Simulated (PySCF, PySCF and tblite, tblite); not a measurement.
# C3H5FSi: telling isomers apart by computed NMR, part 4 of 4

PySCF and tblite. Atoms count from 0. The steps go on from the part before.

### 22 Single-point energy, isomer E, conformer 1: TPSS/def2-TZVP

What the job is given:

```
{"job": {"xc": "TPSS", "basis": "def2-TZVP", "kind": "sp"}, "charge": 0, "multiplicity": 1}
F      2.438383    -1.225386     0.050162
C      1.727423    -0.073674    -0.028206
C      0.419167    -0.066385    -0.004601
C     -0.667181     0.972909    -0.067107
Si    -1.273981    -0.822598     0.086732
H      2.386933     0.783197    -0.108810
H     -0.709182     1.653889     0.773982
H     -0.742025     1.512455    -1.003148
H     -1.762719    -1.266121     1.379356
H     -1.807935    -1.463631    -1.100887
```

What it wrote:

```text
coarse grid: 39616 points
cycle   1  E = -506.6403559543  dE =  5.092e-01  |g| = 6.495e-01  |ddm| = 2.578e+00
cycle   2  E = -506.3561585654  dE =  2.842e-01  |g| = 1.204e+00  |ddm| = 2.464e+00
cycle   3  E = -506.7194969283  dE = -3.633e-01  |g| = 2.277e-01  |ddm| = 1.870e+00
cycle   4  E = -506.7311108364  dE = -1.161e-02  |g| = 1.055e-01  |ddm| = 3.055e-01
cycle   5  E = -506.7334384406  dE = -2.328e-03  |g| = 1.494e-02  |ddm| = 1.154e-01
cycle   6  E = -506.7334784780  dE = -4.004e-05  |g| = 6.393e-03  |ddm| = 1.916e-02
cycle   7  E = -506.7334886863  dE = -1.021e-05  |g| = 1.278e-03  |ddm| = 6.876e-03
cycle   8  E = -506.7334891270  dE = -4.407e-07  |g| = 5.219e-04  |ddm| = 2.024e-03
final grid: 84016 points
cycle   9  E = -506.7335004371  dE =  5.223e-08  |g| = 8.210e-04  |ddm| = 4.931e-03
cycle  10  E = -506.7334999320  dE =  5.051e-07  |g| = 1.626e-03  |ddm| = 2.602e-03
cycle  11  E = -506.7335006112  dE = -6.792e-07  |g| = 2.096e-04  |ddm| = 1.463e-03
cycle  12  E = -506.7335006224  dE = -1.121e-08  |g| = 6.085e-05  |ddm| = 2.481e-04
cycle  13  E = -506.7335006234  dE = -9.265e-10  |g| = 1.161e-05  |ddm| = 5.873e-05
converged SCF energy = -506.7335006234
```

It took 20 s on 1 thread of Arm Neoverse V1, shared host.

Key values: HOMO -6.19 eV, LUMO -1.14 eV; dipole 1.63 D.

### 23 The ensemble, isomer E: properties at PBE0/pcSseg-1

What the job is given:

```
{"job": {"study": "conf", "smiles": "F/C=C1/C[SiH2]1", "search": {"seed": 4844, "n_embed": 60, "ff_keep": 14, "window": 2.5, "nmax": 6, "temps": [250, 298.15, 350], "t_ref": 298.15, "order": 0.002}, "level": {"nmr": {"xc": "PBE0", "basis": "pcSseg-1"}, "sp": {"xc": "TPSS", "basis": "def2-TZVP"}}, "kind": "conf"}, "charge": 0, "multiplicity": 1}
F      2.438383    -1.225386     0.050162
C      1.727423    -0.073674    -0.028206
C      0.419167    -0.066385    -0.004601
C     -0.667181     0.972909    -0.067107
Si    -1.273981    -0.822598     0.086732
H      2.386933     0.783197    -0.108810
H     -0.709182     1.653889     0.773982
H     -0.742025     1.512455    -1.003148
H     -1.762719    -1.266121     1.379356
H     -1.807935    -1.463631    -1.100887
```

What it wrote:

```text
conformer  sym    E(xTB)   E(DFT)   G(298.15 K)  weight  dipole/D
    1     Cs      0.000    0.000    0.000   1.0000    1.630

mean shielding (ppm) by class
class atoms           250 K   298.15 K      350 K
  0 F  0            257.596    257.596    257.596
  1 C  1             24.217     24.217     24.217
  2 C  2             81.041     81.041     81.041
  3 C  3            188.388    188.388    188.388
  4 Si 4            497.923    497.923    497.923
  5 H  5             23.983     23.983     23.983
  6 H  6,7           30.415     30.415     30.415
  7 H  8,9           28.437     28.437     28.437
```

Wall time 27 s (1 thread of Arm Neoverse V1, shared host). This counts the runs that the step sums up.

The search (ETKDG and KDG, MMFF94s, GFN2-xTB) embedded 60 structures, kept 1 distinct ones after the force field and 1 after xTB; 1 was carried on (window 2.5 kcal/mol at the search's own energies). Energies: TPSS/def2-TZVP with D3(BJ).

Conformer by conformer (298 K):

```csv
no.,group,mirror pair,ΔE xTB,ΔE DFT,ΔG,weight (%),μ (D),"A, B, C (GHz)"
1,Cs,no,0.00,0.00,0.00,100.0,1.63,"8.98, 2.35, 1.93"
```

Energies in kcal/mol. ΔG holds xTB vibrations and rotation, symmetry numbers and mirror pairs.

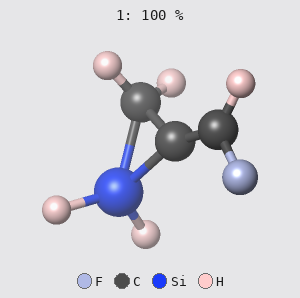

The one conformer.

Shifts against references run at the same level (¹³C TMS 186.9, ¹⁹F CFCl3 170.9, ²⁹Si TMS 349.2, ¹H TMS 31.72 ppm of shielding), by class of atoms, at 298 K:

```csv
atoms,environment,average
C1,alkene CH,162.7
C2,fully substituted alkene carbon,105.9
C3,three-membered-ring carbon,-1.5
H5,hydrogen on an alkene CH,7.73
"H8, H9","hydrogen on a silicon bonded to 2 C, in a 3-membered ring",3.28
"H6, H7",hydrogen on a three-membered-ring carbon,1.30
F0,vinylic fluorine,-86.7
Si4,"silicon bonded to 2 C, 2 H, in a 3-membered ring",-148.8
```

Effective distances for nuclear Overhauser effects, ⟨r⁻⁶⟩^(−1/6) over all pairs of two classes (Å): H5···H6 3.34; H6···H8 3.38.

### 24 Shieldings, isomer A, conformer 1: HCTH407/aug-cc-pVDZ

What the job is given:

```
{"job": {"xc": "HCTH407", "basis": "aug-cc-pVDZ", "kind": "nmr", "pop": false}, "charge": 0, "multiplicity": 1}
F     -2.306864    -0.428603     0.226286
C     -1.032407    -0.068604     0.142260
C     -0.504179     1.132128     0.465318
Si     1.165123     0.461765    -0.034860
C      0.006886    -1.045854    -0.358830
H     -1.084893     1.962659     0.842357
H      1.790354     1.042299    -1.207791
H      2.153307     0.287106     1.012369
H     -0.222225    -1.391472    -1.372518
H      0.043781    -1.946769     0.262881
```

What it wrote:

```text
coarse grid: 9072 points
cycle   1  E = -506.5426028892  dE =  5.594e-01  |g| = 6.159e-01  |ddm| = 8.582e+00
cycle   2  E = -506.3856860744  dE =  1.569e-01  |g| = 9.987e-01  |ddm| = 3.005e+00
cycle   3  E = -506.6251780121  dE = -2.395e-01  |g| = 1.492e-01  |ddm| = 2.009e+00
cycle   4  E = -506.6301554143  dE = -4.977e-03  |g| = 7.331e-02  |ddm| = 4.166e-01
cycle   5  E = -506.6315916908  dE = -1.436e-03  |g| = 1.579e-02  |ddm| = 1.668e-01
cycle   6  E = -506.6316313182  dE = -3.963e-05  |g| = 8.213e-03  |ddm| = 4.131e-02
cycle   7  E = -506.6316472574  dE = -1.594e-05  |g| = 6.439e-04  |ddm| = 1.709e-02
cycle   8  E = -506.6316473745  dE = -1.171e-07  |g| = 2.613e-04  |ddm| = 2.971e-03
final grid: 84016 points
cycle   9  E = -506.6377821050  dE = -4.712e-05  |g| = 8.269e-03  |ddm| = 2.541e-01
cycle  10  E = -506.6377508697  dE =  3.124e-05  |g| = 1.420e-02  |ddm| = 4.339e-02
cycle  11  E = -506.6377956581  dE = -4.479e-05  |g| = 2.876e-03  |ddm| = 2.566e-02
cycle  12  E = -506.6377979462  dE = -2.288e-06  |g| = 4.146e-04  |ddm| = 5.969e-03
cycle  13  E = -506.6377979983  dE = -5.205e-08  |g| = 1.077e-04  |ddm| = 1.430e-03
cycle  14  E = -506.6377980010  dE = -2.715e-09  |g| = 4.056e-05  |ddm| = 2.842e-04
cycle  15  E = -506.6377980014  dE = -3.722e-10  |g| = 1.426e-05  |ddm| = 1.010e-04
converged SCF energy = -506.6377980014

GIAO shielding tensors (ppm)
atom      isotropic    diamagn.    paramagn.     s11        s22        s33       span
  0 F      204.181     473.053    -268.871     78.588    264.879    269.076    190.488
  1 C       33.890     218.012    -184.122    -58.072     77.992     81.749    139.821
  2 C       99.301     232.411    -133.110     17.818    121.565    158.519    140.701
  3 Si     471.307     886.311    -415.004    438.187    477.543    498.190     60.003
  4 C      171.882     229.711     -57.830    158.972    164.121    192.552     33.579
  5 H       26.602      37.739     -11.137     24.088     25.575     30.143      6.056
  6 H       27.174      26.983       0.191     24.073     25.037     32.413      8.340
  7 H       27.174      26.988       0.186     24.073     25.034     32.414      8.342
  8 H       29.526      31.677      -2.151     26.722     27.093     34.764      8.042
  9 H       29.525      31.671      -2.147     26.719     27.095     34.760      8.041
```

It took 18 s on 1 thread of Arm Neoverse V1, shared host.

This run: HOMO -6.52 eV, LUMO -1.06 eV; dipole 0.93 D.

### 25 Single-point energy, isomer A, conformer 1: BHandHLYP/cc-pVDZ

Changed since step 24:

```diff
@@ -1,2 +1,2 @@
-{"job": {"xc": "HCTH407", "basis": "aug-cc-pVDZ", "kind": "nmr", "pop": false}, "charge": 0, "multiplicity": 1}
+{"job": {"xc": "BHandHLYP", "basis": "cc-pVDZ", "kind": "sp"}, "charge": 0, "multiplicity": 1}
 F     -2.306864    -0.428603     0.226286
```

What it wrote:

```text
coarse grid: 9072 points
cycle   1  E = -506.4459091972  dE =  7.809e-01  |g| = 5.075e-01  |ddm| = 5.579e+00
cycle   2  E = -506.4550288090  dE = -9.120e-03  |g| = 5.032e-01  |ddm| = 1.456e+00
cycle   3  E = -506.5006390936  dE = -4.561e-02  |g| = 5.156e-02  |ddm| = 6.841e-01
cycle   4  E = -506.5012009449  dE = -5.619e-04  |g| = 2.773e-02  |ddm| = 1.153e-01
cycle   5  E = -506.5014097074  dE = -2.088e-04  |g| = 4.585e-03  |ddm| = 5.290e-02
cycle   6  E = -506.5014142085  dE = -4.501e-06  |g| = 2.270e-03  |ddm| = 9.599e-03
final grid: 84016 points
cycle   7  E = -506.5084153967  dE = -6.348e-06  |g| = 2.281e-03  |ddm| = 1.803e-02
cycle   8  E = -506.5084148385  dE =  5.583e-07  |g| = 2.788e-03  |ddm| = 7.650e-03
cycle   9  E = -506.5084168037  dE = -1.965e-06  |g| = 1.492e-04  |ddm| = 4.058e-03
cycle  10  E = -506.5084168094  dE = -5.692e-09  |g| = 9.703e-05  |ddm| = 5.047e-04
cycle  11  E = -506.5084168118  dE = -2.377e-09  |g| = 2.260e-05  |ddm| = 1.744e-04
cycle  12  E = -506.5084168119  dE = -1.221e-10  |g| = 8.448e-06  |ddm| = 4.662e-05
converged SCF energy = -506.5084168119
```

Run time: 2.5 s. Hardware: 1 thread of Arm Neoverse V1, shared host.

In short: HOMO -8.39 eV, LUMO 1.60 eV; dipole 1.04 D.

### 26 Boltzmann average, isomer A: properties at HCTH407/aug-cc-pVDZ

What the job is given:

```
{"job": {"study": "conf", "smiles": "FC1=C[SiH2]C1", "search": {"seed": 4844, "n_embed": 60, "ff_keep": 14, "window": 2.5, "nmax": 6, "temps": [250, 298.15, 350], "t_ref": 298.15, "order": 0.002}, "level": {"nmr": {"xc": "HCTH407", "basis": "aug-cc-pVDZ"}, "sp": {"xc": "BHandHLYP", "basis": "cc-pVDZ"}, "alter": {"geometry": "GFN1-xTB"}, "change": "HCTH407/aug-cc-pVDZ; energies BHandHLYP/cc-pVDZ; GFN1-xTB geometries"}, "kind": "conf"}, "charge": 0, "multiplicity": 1}
F     -2.306864    -0.428603     0.226286
C     -1.032407    -0.068604     0.142260
C     -0.504179     1.132128     0.465318
Si     1.165123     0.461765    -0.034860
C      0.006886    -1.045854    -0.358830
H     -1.084893     1.962659     0.842357
H      1.790354     1.042299    -1.207791
H      2.153307     0.287106     1.012369
H     -0.222225    -1.391472    -1.372518
H      0.043781    -1.946769     0.262881
```

What it wrote:

```text
conformer  sym    E(xTB)   E(DFT)   G(298.15 K)  weight  dipole/D
    1     Cs      0.000    0.000    0.000   1.0000    1.038

mean shielding (ppm) by class
class atoms           250 K   298.15 K      350 K
  0 F  0            204.181    204.181    204.181
  1 C  1             33.889     33.889     33.889
  2 C  2             99.301     99.301     99.301
  3 Si 3            471.307    471.307    471.307
  4 C  4            171.881    171.881    171.881
  5 H  5             26.602     26.602     26.602
  6 H  6,7           27.174     27.174     27.174
  7 H  8,9           29.525     29.525     29.525
```

It took 20 s on 1 thread of Arm Neoverse V1, shared host. This counts the runs that the step sums up.

Against the first level, at 298 K (shieldings, ppm; largest changes first):

```csv
atoms,PBE0/pcSseg-1,HCTH407/aug-cc-pVDZ,change
Si3,425.5,471.3,+45.8
C1,12.9,33.9,+21.0
C2,79.9,99.3,+19.4
C4,164.7,171.9,+7.2
F0,206.2,204.2,-2.0
H5,26.98,26.60,-0.37
"H6, H7",27.30,27.17,-0.12
"H8, H9",29.51,29.52,+0.01
```

Weights: from TPSS/def2-TZVP energies 1: 100 %; from BHandHLYP/cc-pVDZ energies 1: 100 % (with a dispersion term where the level has one and the same thermal terms, so they don't follow from the SCF energies alone). Times: 30 s and 20 s.

### 27 Which isomer fits the signals?

What the job is given:

```
{"job": {"study": "set", "relation": "constitutional isomers", "members": [{"smiles": "[F:1][C:2]1=[CH:3][SiH2:4][CH2:5]1"}, {"smiles": "[CH:1]#[C:2][C@H:3]([F:4])[SiH3:5]"}, {"smiles": "[F:1][SiH2:2][CH:3]1[CH:4]=[CH:5]1"}, {"smiles": "[F:1][C:2]1=[CH:3][C@@H:4]1[SiH3:5]"}, {"smiles": "[F:1]/[CH:2]=[C:3]1/[CH2:4][SiH2:5]1"}], "charge": 0, "search": {"seed": 4844, "n_embed": 60, "ff_keep": 14, "window": 2.5, "nmax": 6, "temps": [250, 298.15, 350], "t_ref": 298.15, "order": 0.002}, "level": {"nmr": {"xc": "PBE0", "basis": "pcSseg-1"}, "sp": {"xc": "TPSS", "basis": "def2-TZVP"}}, "dp4": {"C": [1.5, 10], "H": [0.15, 10]}, "second_levels": [{"nmr": {"xc": "HCTH407", "basis": "aug-cc-pVDZ"}, "wide": true, "sp": {"xc": "BHandHLYP", "basis": "cc-pVDZ"}, "alter": {"geometry": "GFN1-xTB"}, "change": "HCTH407/aug-cc-pVDZ; energies BHandHLYP/cc-pVDZ; GFN1-xTB geometries"}], "kind": "set"}, "charge": 0, "multiplicity": 1}
F     -2.380408    -0.447386     0.231233
C     -1.089052    -0.090273     0.144064
C     -0.528586     1.078199     0.451021
Si     1.185921     0.464512    -0.037201
C     -0.021011    -1.012799    -0.343009
H     -1.011888     1.960764     0.830188
H      1.781486     1.034892    -1.241453
H      2.154388     0.260360     1.035473
H     -0.174586    -1.342752    -1.368823
H      0.092618    -1.900863     0.275980
```

What it wrote:

```text
isomer  G rel   conformers  SMILES
A     3.246      1   FC1=C[SiH2]C1
B    31.612      1   C#C[C@H](F)[SiH3]
C     0.000      2   F[SiH2]C1C=C1
D    47.754      1   FC1=C[C@@H]1[SiH3]
E    26.406      1   F/C=C1/C[SiH2]1

signals of isomer A at the second level: probabilities [0.99977, 0.0, 0.0, 0.00023, 0.0]
```

The 5 candidates (constitutional isomers), with energies and dipoles from their ensembles above, at 298 K; shieldings at PBE0/pcSseg-1:

```csv
isomer,SMILES,conformers,ΔE,ΔG,μ rms (D)
A,FC1=C[SiH2]C1,1,0.65,3.25,1.28
B,C#C[C@H](F)[SiH3],1,33.54,31.61,1.59
C,F[SiH2]C1C=C1,2,0.00,0.00,2.22
D,FC1=C[C@@H]1[SiH3],1,48.76,47.75,1.05
E,F/C=C1/C[SiH2]1,1,25.18,26.41,1.63
```

Energies in kcal/mol.

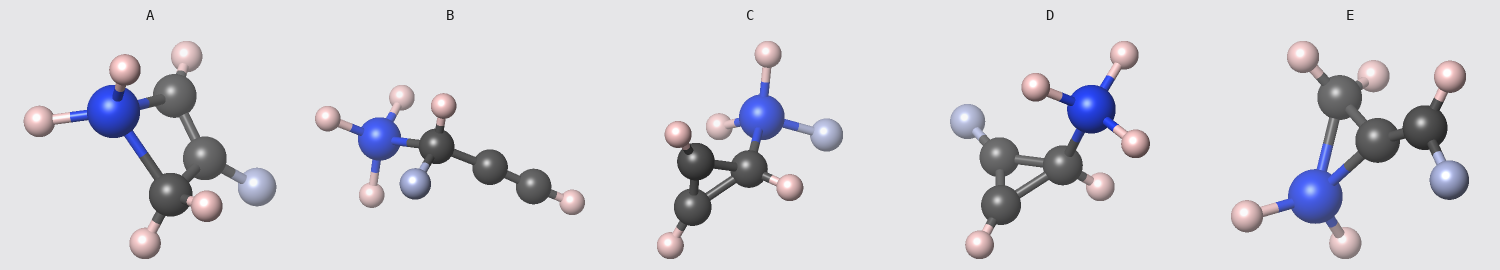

The leading conformer of each candidate.

The signals of isomer A, computed at a second level (HCTH407/aug-cc-pVDZ on GFN1-xTB geometries), stand in for a spectrum. The test takes 3 C values. Each candidate's shieldings are matched to them as sorted lists by a straight-line fit, or by a shift alone where signals are few or close (slope 1; a small slope inflates the errors), and the errors are weighed by Student-t tails (C: width 1.5 ppm).

```csv
candidate,C slope,C mean error,C largest,P(C),P(all)
A,1.00,5.8,8.7,100.0,100.0
B,1.00,42.4,63.7,0.0,0.0
C,1.00,23.3,34.9,0.0,0.0
D,1.00,8.8,13.2,0.0,0.0
E,1.00,13.5,20.3,0.0,0.0
```

Errors in ppm, probabilities in per cent.

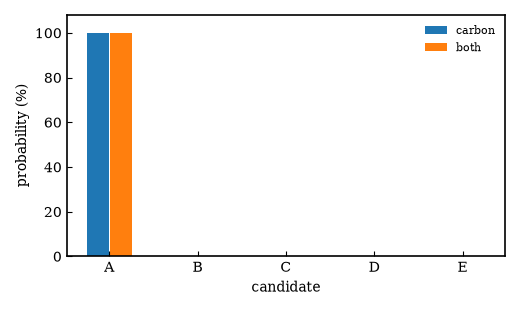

Probabilities for the signals of isomer A.

### 28 Results

The summary covers parts 1 to 4.

| quantity | value |
| --- | --- |
| conformers, isomer A | 1; the first in weight is no. 1 (Cs), 100 % at 298 K |
| root-mean-square dipole, isomer A | 1.28 D |
| averaged ¹³C shifts, isomer A (PBE0/pcSseg-1) | 174.1, 107.0, 22.2 ppm |
| averaged ¹H shifts, isomer A (PBE0/pcSseg-1) | 4.74, 4.42, 2.20 ppm |
| averaged ¹⁹F shifts, isomer A (PBE0/pcSseg-1) | -35.2 ppm |
| conformers, isomer B | 1; the first in weight is no. 1 (C1), 100 % at 298 K |
| root-mean-square dipole, isomer B | 1.59 D |
| averaged ¹³C shifts, isomer B (PBE0/pcSseg-1) | 90.5, 84.6, 77.8 ppm |
| averaged ¹H shifts, isomer B (PBE0/pcSseg-1) | 5.60, 4.06, 2.62 ppm |
| averaged ¹⁹F shifts, isomer B (PBE0/pcSseg-1) | -247.3 ppm |
| conformers, isomer C | 2; the first in weight is no. 1 (C1), 68 % at 298 K |
| root-mean-square dipole, isomer C | 2.22 D |
| averaged ¹³C shifts, isomer C (PBE0/pcSseg-1) | 116.0, 4.0 ppm |
| averaged ¹H shifts, isomer C (PBE0/pcSseg-1) | 7.22, 4.94, 0.71 ppm |
| averaged ¹⁹F shifts, isomer C (PBE0/pcSseg-1) | -221.3 ppm |
| conformers, isomer D | 1; the first in weight is no. 1 (C1), 100 % at 298 K |
| root-mean-square dipole, isomer D | 1.05 D |
| averaged ¹³C shifts, isomer D (PBE0/pcSseg-1) | 162.5, 75.8, 21.5 ppm |
| averaged ¹H shifts, isomer D (PBE0/pcSseg-1) | 5.11, 3.92, 2.01 ppm |
| averaged ¹⁹F shifts, isomer D (PBE0/pcSseg-1) | -139.7 ppm |
| conformers, isomer E | 1; the first in weight is no. 1 (Cs), 100 % at 298 K |
| root-mean-square dipole, isomer E | 1.63 D |
| averaged ¹³C shifts, isomer E (PBE0/pcSseg-1) | 162.7, 105.9, -1.5 ppm |
| averaged ¹H shifts, isomer E (PBE0/pcSseg-1) | 7.73, 3.28, 1.30 ppm |
| averaged ¹⁹F shifts, isomer E (PBE0/pcSseg-1) | -86.7 ppm |
| lowest in free energy | isomer C |
| signals of A (HCTH407/aug-cc-pVDZ on GFN1-xTB geometries) | best fit A, 100 % |

**Reading.** The search found one conformer for isomer A in the window, so the averages are its own values. The search found one conformer for isomer B in the window, so the averages are its own values. Conformer 1 leads for isomer C with 68 % at 298 K, and its share goes from 66 % at 250 K to 70 % at 350 K. It is not the lowest in DFT energy (no. 2 is): its mirror image counts too, which doubles its weight. Among conformers of isomer C over 5 %, H7 differs by 0.45 ppm, while the average moves by 0.02 ppm from 250 to 350 K. The search found one conformer for isomer D in the window, so the averages are its own values. The search found one conformer for isomer E in the window, so the averages are its own values. Between PBE0/pcSseg-1 and HCTH407/aug-cc-pVDZ, Si3 of isomer A changes most, by 45.8 ppm of raw shielding (the geometries differ too). The test names the right isomer, A, with 100 %. The stand-in spectrum is computed, so it shares conformers and some errors with the candidates; a measured one would test harder.
